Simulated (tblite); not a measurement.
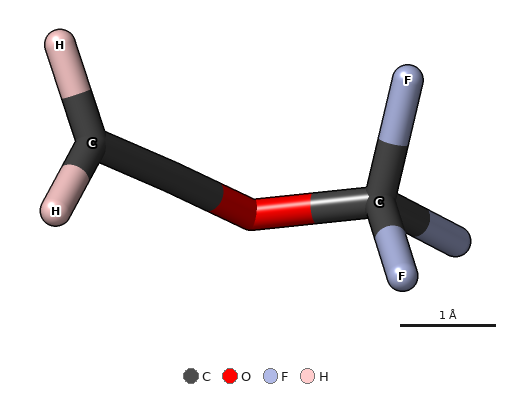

The input geometry (stick view, seen at a tilt). Bond lengths as drawn: C–C 1.29 Å, C–F 1.35 to 1.36 Å, C–H 1.09 Å and C–O 1.34 to 1.41 Å.

# Geometry relaxation of C3H2F3O (part 1 of 4)

C3H2F3O, multiplicity 2, SMILES C=[C]OC(F)(F)F, computed with GFN2-xTB geometry optimisation, gas phase (tblite 0.8.0).

It belongs to a series of runs on one base structure; here: X = H replaced by OCF3.

**The input**
```
{"job": {"kind": "relax", "xc": "GFN2-xTB", "basis": "xTB"}, "charge": 0, "multiplicity": 2}
C     -1.878700    -0.050800     0.288600
C     -0.763500    -0.365000    -0.273500
O      0.397200    -0.718900    -0.840500
C      1.472000     0.063400    -0.362000
F      2.605900    -0.337800    -0.967100
F      1.627900    -0.125900     0.973300
F      1.284900     1.373200    -0.608400
H     -2.513100     0.720700    -0.144200
H     -2.219200    -0.552800     1.190400
```

The first line tells a small driver script what to run in tblite; the rest is the geometry in Å.

Command:
```bash
OMP_NUM_THREADS=1 python <driver script> task.json out
```

**What the program printed**
```
step      E/eV     max force
  0    -695.97139    2.591
  1    -696.10188    1.586
  2    -696.10526    1.472
  3    -696.13646    0.201
  4    -696.13926    0.175
  5    -696.14467    0.167
  6    -696.14580    0.167
  7    -696.14856    0.261
  8    -696.15464    0.512
  9    -696.12262    1.631
 10    -696.16774    0.706
 11    -696.18079    0.775
 12    -696.13885    1.134
 13    -696.14124    0.280
 14    -696.14296    0.139
 15    -696.13499    0.637
 16    -696.13486    1.587
 17    -696.11691    1.231
 18    -696.13864    1.490
 19    -696.14234    1.578
 20    -696.07134    3.164
 21    -696.18534    1.310
 22    -696.21485    1.352
 23    -696.27204    1.622
 24    -696.31727    1.015
 25    -696.37947    0.638
 26    -696.39356    0.537
 27    -696.43643    0.675
 28    -696.46369    0.610
 29    -696.47478    0.269
 30    -696.47815    0.189
 31    -696.48022    0.169
 32    -696.48174    0.126
 33    -696.48317    0.125
 34    -696.48453    0.117
 35    -696.48665    0.195
 36    -696.48974    0.238
 37    -696.49325    0.188
 38    -696.49550    0.099
 39    -696.49641    0.088
 40    -696.49694    0.093
 41    -696.49746    0.080
 42    -696.49793    0.072
 43    -696.49827    0.056
 44    -696.49851    0.047
 45    -696.49883    0.057
 46    -696.49949    0.086
 47    -696.50081    0.127
 48    -696.50308    0.169
 49    -696.50616    0.236
 50    -696.51076    0.263
 51    -696.51641    0.227
 52    -696.52138    0.216
 53    -696.52126    0.362
 54    -696.52789    0.223
 55    -696.53006    0.120
 56    -696.53160    0.094
 57    -696.53276    0.103
 58    -696.53345    0.089
 59    -696.53438    0.075
 60    -696.53504    0.072
 61    -696.53548    0.066
 62    -696.53597    0.081
 63    -696.53642    0.075
 64    -696.53671    0.050
 65    -696.53692    0.043
 66    -696.53709    0.043
 67    -696.53742    0.062
 68    -696.53804    0.116
 69    -696.53920    0.172
 70    -696.54091    0.223
 71    -696.54334    0.262
 72    -696.54656    0.197
 73    -696.54974    0.188
 74    -696.55606    0.263
 75    -696.55861    0.337
 76    -696.56236    0.268
 77    -696.56477    0.412
 78    -696.56734    0.333
 79    -696.57073    0.200
 80    -696.57368    0.143
 81    -696.57637    0.208
 82    -696.57987    0.216
 83    -696.57890    0.405
 84    -696.58246    0.218
 85    -696.58343    0.065
 86    -696.58389    0.090
 87    -696.58426    0.073
 88    -696.58465    0.027
 89    -696.58480    0.035
 90    -696.58489    0.029
 91    -696.58493    0.025
 92    -696.58495    0.013
 93    -696.58496    0.007
```

**Trajectory as extended XYZ (Å, eV, eV/Å), 85 of the 94 frames kept, from step=0 to step=93**
```
9
Properties=species:S:1:pos:R:3:forces:R:3 step=0 energy=-695.97139
C    -1.8787   -0.0508    0.2886    0.6610  -0.1390  -0.3460
C    -0.7635   -0.3650   -0.2735   -0.5930   0.1250   0.1380
O     0.3972   -0.7189   -0.8405    2.1170   1.3180   0.7030
C     1.4720    0.0634   -0.3620   -0.9440  -1.4010  -0.6310
F     2.6059   -0.3378   -0.9671   -1.0190   0.4340   0.5060
F     1.6279   -0.1259    0.9733   -0.0270   0.4580  -0.9800
F     1.2849    1.3732   -0.6084    0.2520  -0.8550   0.3590
H    -2.5131    0.7207   -0.1442   -0.2040  -0.0390   0.2090
H    -2.2192   -0.5528    1.1904   -0.2430   0.1000   0.0410
9
Properties=species:S:1:pos:R:3:forces:R:3 step=1 energy=-696.10188
C    -1.8693   -0.0528    0.2837   -0.5820   0.1800   0.3140
C    -0.7720   -0.3632   -0.2715    1.3700  -0.3280  -0.7280
O     0.4275   -0.7001   -0.8304    0.2400   0.6070   0.4600
C     1.4586    0.0434   -0.3710   -0.4620  -0.5000  -0.1710
F     2.5914   -0.3316   -0.9599   -0.4370   0.1280   0.1340
F     1.6275   -0.1194    0.9593    0.0270   0.3120  -0.3820
F     1.2885    1.3610   -0.6033    0.1540  -0.4310   0.2410
H    -2.5160    0.7201   -0.1412   -0.1370  -0.1080   0.2070
H    -2.2226   -0.5514    1.1910   -0.1720   0.1390  -0.0750
9
Properties=species:S:1:pos:R:3:forces:R:3 step=2 energy=-696.10526
C    -1.8754   -0.0505    0.2870    1.2970  -0.3470  -0.6040
C    -0.7512   -0.3683   -0.2838   -1.2760   0.4300   0.5830
O     0.4462   -0.6802   -0.8173   -0.6060  -0.7570  -0.5710
C     1.4438    0.0248   -0.3784    0.5590   0.6360   0.4180
F     2.5766   -0.3263   -0.9540    0.1190  -0.1820  -0.2270
F     1.6278   -0.1107    0.9457    0.0840   0.1400   0.2530
F     1.2930    1.3474   -0.5965    0.0410   0.0880   0.0950
H    -2.5198    0.7179   -0.1361   -0.1100  -0.0750   0.1110
H    -2.2274   -0.5482    1.1899   -0.1070   0.0680  -0.0590
9
Properties=species:S:1:pos:R:3:forces:R:3 step=3 energy=-696.13646
C    -1.8676   -0.0527    0.2834    0.1740  -0.0330  -0.0640
C    -0.7595   -0.3654   -0.2795    0.0010   0.0660  -0.0590
O     0.4354   -0.6899   -0.8238    0.0070  -0.0700  -0.0640
C     1.4509    0.0339   -0.3734   -0.0510  -0.0040   0.0510
F     2.5807   -0.3290   -0.9572   -0.0830  -0.0670  -0.0800
F     1.6285   -0.1112    0.9507    0.0560   0.1700   0.0380
F     1.2925    1.3508   -0.5970    0.0630  -0.0460   0.1230
H    -2.5200    0.7176   -0.1360   -0.0730  -0.1140   0.1490
H    -2.2274   -0.5481    1.1894   -0.0940   0.0980  -0.0920
9
Properties=species:S:1:pos:R:3:forces:R:3 step=4 energy=-696.13926
C    -1.8647   -0.0532    0.2824    0.0150   0.0070   0.0090
C    -0.7590   -0.3644   -0.2807    0.1100   0.0320  -0.1290
O     0.4356   -0.6907   -0.8246   -0.0010  -0.0610  -0.0340
C     1.4499    0.0335   -0.3727   -0.0130  -0.0150   0.0280
F     2.5790   -0.3300   -0.9584   -0.0700  -0.0710  -0.0710
F     1.6294   -0.1082    0.9509    0.0480   0.1350   0.0530
F     1.2936    1.3497   -0.5949    0.0420  -0.0030   0.0960
H    -2.5213    0.7157   -0.1335   -0.0600  -0.1030   0.1280
H    -2.2290   -0.5464    1.1880   -0.0720   0.0790  -0.0800
9
Properties=species:S:1:pos:R:3:forces:R:3 step=6 energy=-696.14580
C    -1.8569   -0.0543    0.2802   -0.0790   0.0080   0.0370
C    -0.7550   -0.3593   -0.2912   -0.0210   0.0690  -0.1510
O     0.4383   -0.6956   -0.8270    0.0440  -0.0080   0.1030
C     1.4484    0.0313   -0.3701    0.0580  -0.0040  -0.0120
F     2.5710   -0.3366   -0.9648    0.0160  -0.0610  -0.0250
F     1.6342   -0.0944    0.9544    0.0220  -0.0120   0.0270
F     1.2982    1.3478   -0.5849   -0.0150   0.0530  -0.0120
H    -2.5281    0.7061   -0.1210   -0.0380  -0.0040   0.0040
H    -2.2366   -0.5391    1.1809    0.0120  -0.0420   0.0290
9
Properties=species:S:1:pos:R:3:forces:R:3 step=7 energy=-696.14856
C    -1.8559   -0.0548    0.2804    0.0340  -0.0420  -0.0250
C    -0.7559   -0.3528   -0.3030   -0.1470   0.1640  -0.1400
O     0.4424   -0.6987   -0.8234   -0.0430  -0.0170   0.1630
C     1.4507    0.0300   -0.3694    0.0440   0.0680   0.0430
F     2.5681   -0.3431   -0.9695    0.0450  -0.0130   0.0180
F     1.6377   -0.0882    0.9579    0.0380  -0.0490  -0.0460
F     1.2995    1.3501   -0.5807    0.0060  -0.0440  -0.0480
H    -2.5333    0.7012   -0.1146   -0.0330   0.0300  -0.0420
H    -2.2397   -0.5376    1.1788    0.0550  -0.0980   0.0770
9
Properties=species:S:1:pos:R:3:forces:R:3 step=8 energy=-696.15464
C    -1.8544   -0.0563    0.2810    0.2120  -0.1180  -0.1360
C    -0.7605   -0.3355   -0.3318   -0.3360   0.3610  -0.1390
O     0.4506   -0.7056   -0.8119   -0.2340  -0.0410   0.2760
C     1.4564    0.0284   -0.3674   -0.0060   0.1590   0.1340
F     2.5630   -0.3573   -0.9790    0.0830   0.0960   0.1130
F     1.6460   -0.0765    0.9645    0.0850  -0.1080  -0.1580
F     1.3024    1.3542   -0.5730    0.0520  -0.2200  -0.1210
H    -2.5451    0.6914   -0.1021   -0.0100   0.0600  -0.1090
H    -2.2448   -0.5368    1.1762    0.1530  -0.1890   0.1400
9
Properties=species:S:1:pos:R:3:forces:R:3 step=9 energy=-696.12262
C    -1.8490   -0.0638    0.2826    1.0020  -0.2060  -0.9760
C    -0.7831   -0.2572   -0.4557   -0.7640   0.5130   0.5020
O     0.4800   -0.7343   -0.7577   -1.4830   0.2900   0.6140
C     1.4798    0.0232   -0.3576   -0.2050   0.4000   0.4370
F     2.5438   -0.4138   -1.0154    0.2330   0.5430   0.4950
F     1.6820   -0.0310    0.9896    0.2710  -0.3490  -0.5580
F     1.3150    1.3685   -0.5446    0.2060  -0.8440  -0.4180
H    -2.5930    0.6519   -0.0529    0.1230   0.1070  -0.3460
H    -2.2619   -0.5374    1.1681    0.6170  -0.4540   0.2490
9
Properties=species:S:1:pos:R:3:forces:R:3 step=10 energy=-696.16774
C    -1.8544   -0.0579    0.2806    0.3130  -0.1790  -0.1820
C    -0.7673   -0.3165   -0.3602   -0.4550   0.5250  -0.1250
O     0.4546   -0.7108   -0.7963   -0.3260  -0.0800   0.3130
C     1.4623    0.0279   -0.3650   -0.0890   0.1930   0.1980
F     2.5603   -0.3691   -0.9858    0.0730   0.1840   0.1860
F     1.6545   -0.0689    0.9692    0.1370  -0.1240  -0.2180
F     1.3048    1.3570   -0.5690    0.1000  -0.3570  -0.1630
H    -2.5553    0.6837   -0.0931    0.0020   0.0570  -0.1410
H    -2.2461   -0.5394    1.1761    0.2450  -0.2190   0.1300
9
Properties=species:S:1:pos:R:3:forces:R:3 step=11 energy=-696.18079
C    -1.8543   -0.0592    0.2800    0.3520  -0.1920  -0.2180
C    -0.7724   -0.3022   -0.3794   -0.4830   0.5950  -0.1130
O     0.4562   -0.7144   -0.7850   -0.3980  -0.0890   0.3360
C     1.4654    0.0276   -0.3629   -0.1270   0.1970   0.2250
F     2.5585   -0.3762   -0.9894    0.0640   0.2290   0.2250
F     1.6609   -0.0642    0.9719    0.1650  -0.1340  -0.2360
F     1.3068    1.3578   -0.5670    0.1170  -0.4160  -0.1880
H    -2.5620    0.6784   -0.0876    0.0080   0.0480  -0.1550
H    -2.2456   -0.5417    1.1759    0.3020  -0.2370   0.1250
9
Properties=species:S:1:pos:R:3:forces:R:3 step=12 energy=-696.13885
C    -1.8551   -0.0483    0.2867    0.5850  -0.1070  -0.4610
C    -0.7321   -0.4251   -0.2269   -0.0480  -0.3430   0.1900
O     0.4520   -0.6851   -0.8776   -0.9020   0.4550   0.5140
C     1.4471    0.0323   -0.3817    0.0300   0.1720   0.0310
F     2.5760   -0.3266   -0.9661    0.0970   0.0330   0.0440
F     1.6056   -0.1004    0.9515    0.0330  -0.0550  -0.2410
F     1.2886    1.3589   -0.5790    0.0730  -0.1480  -0.0060
H    -2.5095    0.7226   -0.1304    0.0980  -0.0070  -0.0370
H    -2.2591   -0.5221    1.1801    0.0330   0.0000  -0.0340
9
Properties=species:S:1:pos:R:3:forces:R:3 step=13 energy=-696.14124
C    -1.8519   -0.0528    0.2809    0.0490  -0.0070  -0.0970
C    -0.7444   -0.3879   -0.2699   -0.2370  -0.0370   0.1450
O     0.4414   -0.6890   -0.8428   -0.0350   0.0700   0.0500
C     1.4495    0.0314   -0.3755    0.0010   0.1230   0.0700
F     2.5713   -0.3367   -0.9685    0.0330  -0.0030   0.0160
F     1.6238   -0.0929    0.9538    0.0530  -0.0600  -0.0840
F     1.2953    1.3539   -0.5789    0.0450  -0.0510  -0.0500
H    -2.5225    0.7098   -0.1208    0.0340   0.0200  -0.0550
H    -2.2489   -0.5297    1.1782    0.0580  -0.0550   0.0050
9
Properties=species:S:1:pos:R:3:forces:R:3 step=14 energy=-696.14296
C    -1.8545   -0.0536    0.2801   -0.0340  -0.0010  -0.0130
C    -0.7510   -0.3757   -0.2816   -0.1310   0.0420   0.0230
O     0.4396   -0.6904   -0.8321    0.0470  -0.0190   0.0020
C     1.4502    0.0323   -0.3730    0.0100   0.0630   0.0500
F     2.5712   -0.3389   -0.9681   -0.0020  -0.0060   0.0090
F     1.6297   -0.0934    0.9540    0.0570  -0.0260  -0.0250
F     1.2971    1.3524   -0.5813    0.0380  -0.0200  -0.0340
H    -2.5254    0.7074   -0.1203   -0.0140   0.0240  -0.0400
H    -2.2433   -0.5342    1.1787    0.0300  -0.0580   0.0270
9
Properties=species:S:1:pos:R:3:forces:R:3 step=16 energy=-696.13486
C    -1.8489   -0.0459    0.2872    0.8410  -0.2420  -0.5850
C    -0.7157   -0.4569   -0.1985   -0.3740  -0.3650   0.3220
O     0.4563   -0.6815   -0.9041   -1.1610   0.6780   0.8440
C     1.4469    0.0304   -0.3871   -0.0810   0.3050   0.0520
F     2.5747   -0.3227   -0.9682    0.2360   0.0400   0.0530
F     1.5936   -0.0975    0.9513    0.0280  -0.1520  -0.3970
F     1.2863    1.3634   -0.5722    0.0860  -0.2430  -0.0530
H    -2.5047    0.7291   -0.1314    0.2630  -0.0680  -0.0670
H    -2.2748   -0.5122    1.1796    0.1620   0.0480  -0.1690
9
Properties=species:S:1:pos:R:3:forces:R:3 step=17 energy=-696.11691
C    -1.8323   -0.0488    0.2860    0.6770  -0.1920  -0.5930
C    -0.7007   -0.4621   -0.2031   -0.9720  -0.2800   0.6080
O     0.4550   -0.6828   -0.9101   -0.8100   0.6130   0.6950
C     1.4457    0.0232   -0.3915   -0.0740   0.5800   0.2300
F     2.5700   -0.3263   -0.9747    0.2920   0.0430   0.0930
F     1.5868   -0.0844    0.9547    0.0630  -0.3370  -0.5150
F     1.2843    1.3641   -0.5593    0.0910  -0.3140  -0.2040
H    -2.5070    0.7218   -0.1184    0.3950  -0.0420  -0.1810
H    -2.2883   -0.4988    1.1729    0.3360  -0.0720  -0.1330
9
Properties=species:S:1:pos:R:3:forces:R:3 step=18 energy=-696.13864
C    -1.8520   -0.0460    0.2865    0.7720  -0.2200  -0.5300
C    -0.7210   -0.4500   -0.2041   -0.2500  -0.3730   0.2840
O     0.4548   -0.6818   -0.8973   -1.1040   0.6400   0.7700
C     1.4474    0.0318   -0.3852   -0.0750   0.2400   0.0220
F     2.5750   -0.3234   -0.9671    0.2100   0.0320   0.0390
F     1.5978   -0.0993    0.9508    0.0220  -0.1140  -0.3410
F     1.2878    1.3623   -0.5750    0.0800  -0.2070  -0.0270
H    -2.5062    0.7287   -0.1328    0.2210  -0.0650  -0.0460
H    -2.2701   -0.5163    1.1807    0.1240   0.0650  -0.1710
9
Properties=species:S:1:pos:R:3:forces:R:3 step=19 energy=-696.14234
C    -1.8530   -0.0453    0.2864    0.8150  -0.2410  -0.5370
C    -0.7200   -0.4568   -0.1963   -0.2270  -0.3830   0.2700
O     0.4542   -0.6796   -0.9010   -1.1630   0.6730   0.8270
C     1.4470    0.0327   -0.3857   -0.0850   0.2210  -0.0020
F     2.5757   -0.3216   -0.9662    0.2130   0.0260   0.0290
F     1.5969   -0.1012    0.9498    0.0130  -0.1040  -0.3400
F     1.2881    1.3628   -0.5760    0.0770  -0.1970  -0.0120
H    -2.5046    0.7315   -0.1357    0.2410  -0.0910  -0.0310
H    -2.2708   -0.5165    1.1812    0.1170   0.0960  -0.2030
9
Properties=species:S:1:pos:R:3:forces:R:3 step=20 energy=-696.07134
C    -1.8645   -0.0357    0.2815    2.0260  -1.1210  -0.4670
C    -0.6975   -0.5907   -0.0497   -0.6800   0.7240  -0.8640
O     0.4378   -0.6332   -0.9660   -1.9900   0.6880   2.3620
C     1.4393    0.0473   -0.3968   -0.2530  -0.0110  -0.3740
F     2.5849   -0.2928   -0.9539    0.2470  -0.0870  -0.1220
F     1.5787   -0.1294    0.9303   -0.1240   0.0200  -0.3640
F     1.2963    1.3740   -0.5878    0.0370  -0.0340   0.1870
H    -2.4730    0.7780   -0.1840    0.7520  -0.6720   0.2190
H    -2.2884   -0.5115    1.1830   -0.0140   0.4940  -0.5760
9
Properties=species:S:1:pos:R:3:forces:R:3 step=21 energy=-696.18534
C    -1.8722   -0.0438    0.2785    0.4640  -0.1380  -0.2080
C    -0.7389   -0.4826   -0.1588    0.5890  -0.4900   0.0290
O     0.4319   -0.6547   -0.8880   -0.9820   0.5900   0.6360
C     1.4453    0.0470   -0.3804   -0.0790  -0.2100  -0.2690
F     2.5811   -0.3140   -0.9559    0.0260  -0.0820  -0.1410
F     1.6157   -0.1219    0.9378   -0.1010   0.1310  -0.0110
F     1.3033    1.3624   -0.5959    0.0150   0.1190   0.1870
H    -2.4987    0.7491   -0.1649    0.2290  -0.2800   0.1640
H    -2.2539   -0.5355    1.1842   -0.1610   0.3590  -0.3870
9
Properties=species:S:1:pos:R:3:forces:R:3 step=22 energy=-696.21485
C    -1.8600   -0.0449    0.2788    0.5890  -0.2010  -0.3090
C    -0.7233   -0.5019   -0.1459    0.1320  -0.3790   0.1530
O     0.4322   -0.6519   -0.9024   -0.9600   0.6070   0.7340
C     1.4440    0.0426   -0.3861   -0.0970   0.0270  -0.1390
F     2.5781   -0.3148   -0.9616    0.0660  -0.0590  -0.0860
F     1.6051   -0.1139    0.9395   -0.0710   0.0050  -0.1770
F     1.3010    1.3661   -0.5854    0.0390  -0.0050   0.0950
H    -2.4943    0.7463   -0.1581    0.3420  -0.2550   0.0650
H    -2.2693   -0.5215    1.1778   -0.0390   0.2600  -0.3350
9
Properties=species:S:1:pos:R:3:forces:R:3 step=23 energy=-696.27204
C    -1.8408   -0.0478    0.2730    0.9190  -0.5840  -0.2180
C    -0.6948   -0.5846   -0.0715   -0.5260   0.2990  -0.1880
O     0.4128   -0.6192   -0.9317   -0.9940   0.4490   1.2010
C     1.4382    0.0439   -0.3984   -0.1640   0.3160   0.0000
F     2.5726   -0.3116   -0.9707    0.0460  -0.0690  -0.0770
F     1.5905   -0.1090    0.9326   -0.0620  -0.1560  -0.3430
F     1.3085    1.3782   -0.5715    0.0590  -0.0840  -0.0190
H    -2.4721    0.7516   -0.1646    0.6710  -0.3490  -0.0650
H    -2.3013   -0.4954    1.1595    0.0500   0.1770  -0.2910
9
Properties=species:S:1:pos:R:3:forces:R:3 step=24 energy=-696.31727
C    -1.8380   -0.0525    0.2698    0.6040  -0.4130  -0.1230
C    -0.6977   -0.5894   -0.0682   -0.4390   0.2170  -0.0170
O     0.3988   -0.6078   -0.9168   -0.5560   0.3480   0.7750
C     1.4371    0.0478   -0.3973   -0.1410   0.2710   0.0280
F     2.5683   -0.3167   -0.9750   -0.0600  -0.0690  -0.0890
F     1.5981   -0.1081    0.9302   -0.0610  -0.1420  -0.2540
F     1.3164    1.3806   -0.5710    0.0550  -0.0340  -0.0310
H    -2.4665    0.7461   -0.1666    0.6260  -0.2760  -0.1140
H    -2.3028   -0.4939    1.1514   -0.0280   0.0980  -0.1730
9
Properties=species:S:1:pos:R:3:forces:R:3 step=25 energy=-696.37947
C    -1.8286   -0.0682    0.2611   -0.0460  -0.1760   0.2110
C    -0.7004   -0.6345   -0.0238   -0.1550   0.3020   0.0210
O     0.3545   -0.5592   -0.8845    0.3140   0.0210  -0.0180
C     1.4302    0.0635   -0.3973   -0.0970   0.1340   0.0860
F     2.5517   -0.3288   -0.9896   -0.3000  -0.0610  -0.1420
F     1.6147   -0.1102    0.9184   -0.0550  -0.0850  -0.0080
F     1.3432    1.3936   -0.5697    0.0510   0.0860  -0.0470
H    -2.4329    0.7346   -0.1835    0.5760  -0.1250  -0.2430
H    -2.3188   -0.4850    1.1254   -0.2860  -0.0950   0.1400
9
Properties=species:S:1:pos:R:3:forces:R:3 step=27 energy=-696.43643
C    -1.8248   -0.0960    0.2744   -0.5550   0.0890   0.3740
C    -0.7002   -0.6602    0.0206    0.6350   0.0080  -0.1540
O     0.3329   -0.5112   -0.8593   -0.0690  -0.2620  -0.3370
C     1.4183    0.0869   -0.3950    0.1120  -0.0360   0.0520
F     2.5153   -0.3417   -1.0149   -0.2020   0.0370  -0.1240
F     1.6158   -0.1221    0.9080    0.0750   0.1200   0.2020
F     1.3658    1.4161   -0.5719    0.0780   0.0820   0.0690
H    -2.3466    0.7180   -0.2233    0.2520   0.0930  -0.2310
H    -2.3629   -0.4837    1.1180   -0.3270  -0.1330   0.1500
9
Properties=species:S:1:pos:R:3:forces:R:3 step=28 energy=-696.46369
C    -1.8227   -0.1146    0.2903   -0.5220   0.1670   0.2680
C    -0.6906   -0.6691    0.0433    0.5450  -0.1170  -0.0760
O     0.3221   -0.4924   -0.8547   -0.1670  -0.1900  -0.2910
C     1.4125    0.0999   -0.3937    0.0740  -0.1610  -0.0330
F     2.4901   -0.3470   -1.0333   -0.0630   0.1030  -0.0610
F     1.6097   -0.1268    0.9060    0.1620   0.2110   0.1640
F     1.3755    1.4303   -0.5698    0.0740  -0.0210   0.1240
H    -2.2834    0.7082   -0.2503    0.0880   0.1040  -0.1280
H    -2.3997   -0.4825    1.1186   -0.1910  -0.0960   0.0330
```

Timing: the GFN2-xTB geometry optimisation behind this (9 atoms in its input) needed 0.38 s on one thread of Arm Neoverse V1, with a peak memory of 0.18 GiB. The host was shared with other jobs.
